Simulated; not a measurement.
SiH5OCl: several calculations on one system

### Relaxation

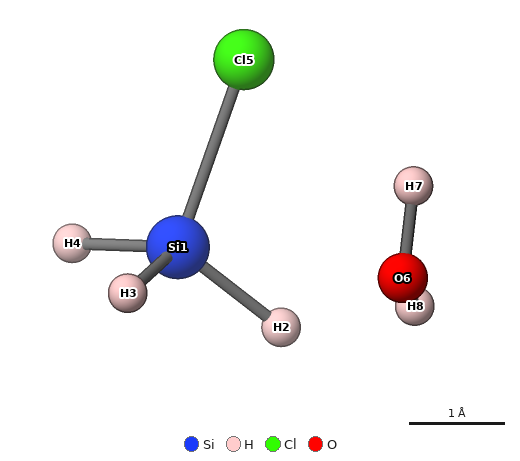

Starting structure of SiH5OCl. A ball-and-stick model, seen at a tilt.

The run was meant to prepare an end point of a later path (reaction) calculation, from a guessed geometry; whether the relaxed structure still is that end point isn't judged here.

Theory: RKS PBE/def2-SVP.

Input
```yaml
crystal:
  periodic: [false, false, false]
  atoms:
    - { symbol: Si, position_ang: [-0.106422, 0.213304, -0.093944] }
    - { symbol: H, position_ang: [-0.154121, 0.135638, 1.379192] }
    - { symbol: H, position_ang: [1.282309, 0.176378, -0.63885] }
    - { symbol: H, position_ang: [-0.786196, 1.482039, -0.526146] }
    - { symbol: Cl, position_ang: [-1.272274, -1.342683, -0.884793] }
    - { symbol: O, position_ang: [1.058377, -2.100018, 1.170506] }
    - { symbol: H, position_ang: [0.395971, -2.62514, 0.678703] }
    - { symbol: H, position_ang: [0.483657, -1.572718, 1.780732] }
basis:
  gaussian: { orbitals: def2-SVP }
hamiltonian:
  xc: pbe
relax:
  f_tol: 0.03
  max_steps: 50
```

Run as
```bash
dft run input.yaml --threads 1 --pin off --max-ram 2048MiB --backend cpu --events-out ev --progress --plain --runs-dir out
```

### Predict the outcome.

After 7 accepted moves (8 points after the start) the energy has fallen by 2.37 kcal/mol. Largest force component: 0.52 eV/Å at the start, 0.0074 eV/Å at the end. The line search rejected the trial step at point 5 of the run, counted from 0. H8 moves most after the best rigid fit: 0.61 Å. Largest moves by element: H 0.61 Å, Cl 0.15 Å, Si 0.11 Å, O 0.05 Å. Some distances before and after: Si1–H2 1.476 → 1.497 Å, O6–H8 0.990 → 0.976 Å, Si1–Cl5 2.099 → 2.106 Å. The run took 20 s on 1 thread of Intel(R) Xeon(R) Platinum 8488C (Sapphire Rapids) (shared host), peak memory 0.16 GiB.

Step by step:

```csv
step,"E − E(0), kcal/mol","largest force component, eV/Å",note
0,0.00,0.5179,
1,-1.23,0.4536,
2,-1.55,0.2310,
3,-1.86,0.7165,
4,-2.16,0.2135,
5,-1.54,1.2805,rejected
6,-2.34,0.0654,
7,-2.36,0.0302,
8,-2.37,0.0074,
```

The structure at the end:

```xyz
8

Si   -0.1487    0.3126   -0.1102
H    -0.2666    0.4773    1.3730
H     1.2604    0.1587   -0.5808
H    -0.7732    1.5075   -0.7741
Cl   -1.3075   -1.3287   -0.7401
O     1.0971   -2.1226    1.1754
H     0.4691   -2.4976    0.5252
H     0.5706   -2.1404    1.9968
```

After the run, drawn alike:

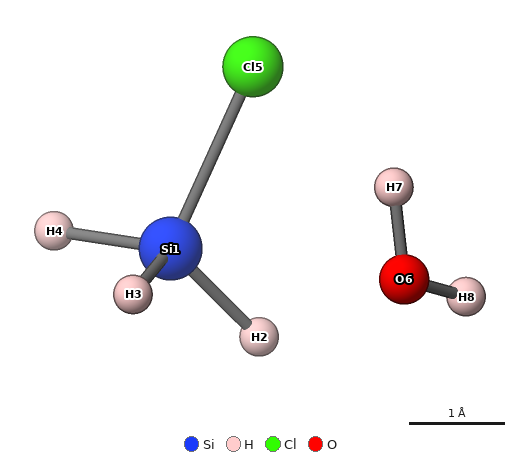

### Relaxation

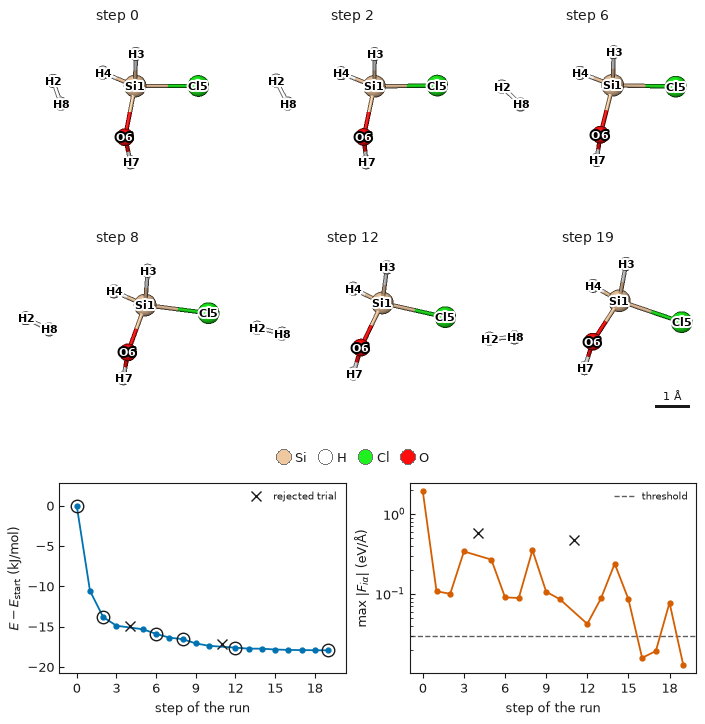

Frames of a relaxation of SiH$_{5}$OCl, marked on the history of the run. A ball-and-stick model, seen at a tilt.

The run was meant to prepare an end point of a later path (reaction) calculation, from a guessed geometry; whether the relaxed structure still is that end point isn't judged here.

The calculation used RKS PBE/def2-SVP. Set-up: no spin polarisation; force threshold 0.03 eV/Å; at most 50 steps.

What happens along the run?

Answer. After 17 accepted moves (19 points after the start) the energy has fallen by 17.9 kJ/mol. The largest force component goes from 1.9 to 0.013 eV/Å. The line search rejected the trial steps at points 4, 11 of the run, counted from 0. The forces were under the threshold at step 16 (counted from 0), but the run went on from there. H2 moves most after the best rigid fit: 1.59 Å. Largest moves by element: H 1.59 Å, Cl 0.58 Å, Si 0.53 Å, O 0.53 Å. Near-neighbour distances that change, for instance: H2–H8 0.722 → 0.770 Å, Si1–Cl5 2.090 → 2.085 Å, Si1–O6 1.678 → 1.673 Å. Among the angles between lasting bonds that change: Cl5–Si1–O6 109.0° → 111.4°. From step 0 to 2: H2 moves most (0.38 Å), energy −13.8 kJ/mol. From step 2 to 6: H2 moves most (0.35 Å), energy −2.08 kJ/mol. From step 6 to 8: H2 moves most (0.34 Å), energy −0.66 kJ/mol. From step 8 to 12: H2 moves most (0.29 Å), energy −1.05 kJ/mol. From step 12 to 19: H2 moves most (0.33 Å), energy −0.33 kJ/mol.

Limits of the set-up: the start holds two separate molecules, 2.2 Å apart at their closest, whose relative position is a soft coordinate and is computed without a dispersion correction.

### Path

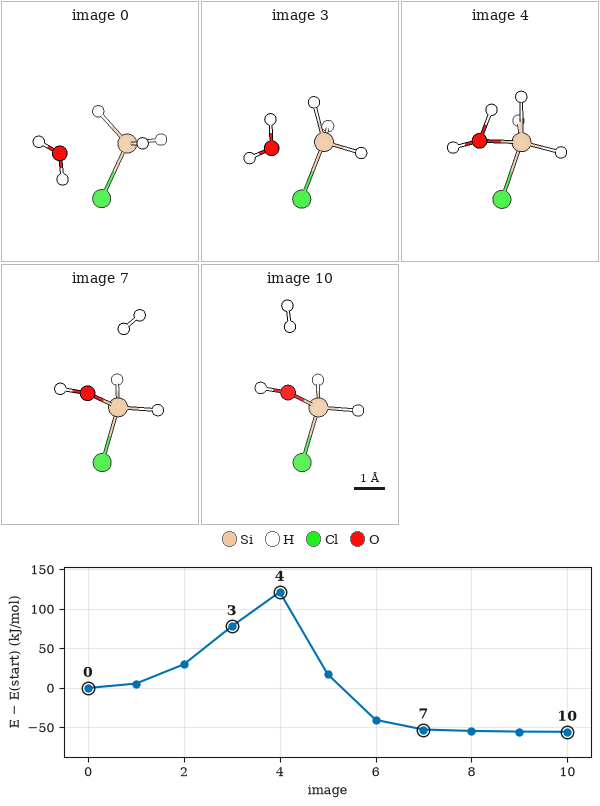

A nudged-elastic-band calculation for SiH₅OCl, made up at the start of SiH$_{3}$Cl and H₂O. Images are numbered from 0 (start) to 10 (end). Style: ball-and-stick. Shown at a tilt.

Level of theory: RKS PBE/def2-SVP. Run with 9 movable images; climbing image; force threshold 0.05 eV/Å; iteration limit 60; starting path through a guess of the saddle point.

### Read off the barrier and say what moves.

Breaking: H–O (0.98 → 2.50 Å), H–Si (1.50 → 4.46 Å). Forming: H–H (2.82 → 0.77 Å), O–Si (3.02 → 1.67 Å). The highest point, image 4, lies 121.5 kJ/mol above the start and 177.0 kJ/mol above the end; the end is at −55.5 kJ/mol relative to the start. The band converged in 22 iterations, with a climbing image at the top.

Limits of the set-up: the start holds two separate molecules, 2.5 Å apart at their closest, whose relative position is a soft coordinate and is computed without a dispersion correction.

Cost: 5.3 min on 1 thread of Intel(R) Xeon(R) Platinum 8488C (Sapphire Rapids) (shared host), peak memory 0.17 GiB.
